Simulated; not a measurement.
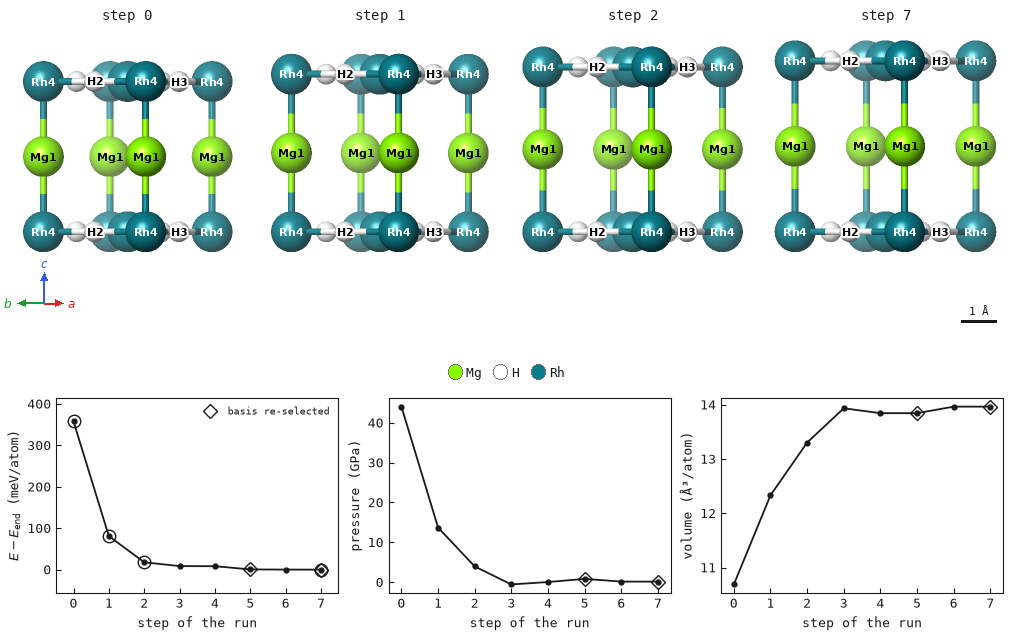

Frames of a relaxation of solid MgH2Rh2 (a generated structure, set up in P4/mmm) (coarse preliminary run), marked on the history of the run. Style: ball-and-stick. Shown: the cell of the calculation, from a free direction.

Theory: DFT PBE, scalar-relativistic, plane waves, PAW. Set-up: plane-wave cutoff 420 eV; k-point mesh 6 × 6 × 4; occupations gaussian; smearing width 0.1 eV; no spin polarisation; cell and atoms relaxed; force threshold 0.04 eV/Å; at most 70 steps.

### Describe the path.

No atom moves by more than 0.005 Å relative to the cell. The volume changes by +30.6 %, with a = b 3.513 → 3.764 Å (+7.1 %), c 4.330 → 4.927 Å (+13.8 %). Among the contacts that change: Mg–Rh 2.165 → 2.463 Å, Rh–Rh 2.484 → 2.662 Å, H–Rh 1.757 → 1.882 Å. The space group stays P4/mmm (No. 123). After 5 accepted moves (7 points after the start) the energy has fallen by 358 meV per atom. All forces vanish by symmetry, so only the cell relaxes. Pressure: 44.04 GPa at the start and 0.13 GPa at the end. The SCF was repeated twice at an unchanged geometry on a basis and grid sized afresh for the cell, which shifted the energy by 7.7 meV per atom at most. Energy changes below include the shifts from bases selected anew. From step 0 to 1: volume +15.3 %, energy −277 meV per atom. From step 1 to 2: volume +7.9 %, energy −63.1 meV per atom. From step 2 to 7: volume +5.0 %, energy −17.7 meV per atom.

```
step  E − E(0), meV/atom  pressure, GPa  volume, Å³/atom                      note
   0                0.00          44.04           10.690                          
   1             -276.75          13.71           12.330                          
   2             -339.81           3.93           13.302                          
   3             -349.02          -0.58           13.933                          
   4             -349.32           0.03           13.843                          
   5             -357.00           0.82           13.843  same geometry, new basis
   6             -357.44           0.14           13.963                          
   7             -357.51           0.13           13.963  same geometry, new basis
```

Run time: the PBE cell relaxation behind this (5 atoms in its input) took 33 s on one thread of Intel Xeon at 2.7 GHz, with a peak memory of 0.39 GiB. The command was `dft run input.yaml --threads 1 --pin off --max-ram 2560MiB --backend cpu --events-out ev --progress --plain --runs-dir out`. The host was shared, so the time is rough. The program was a development build.
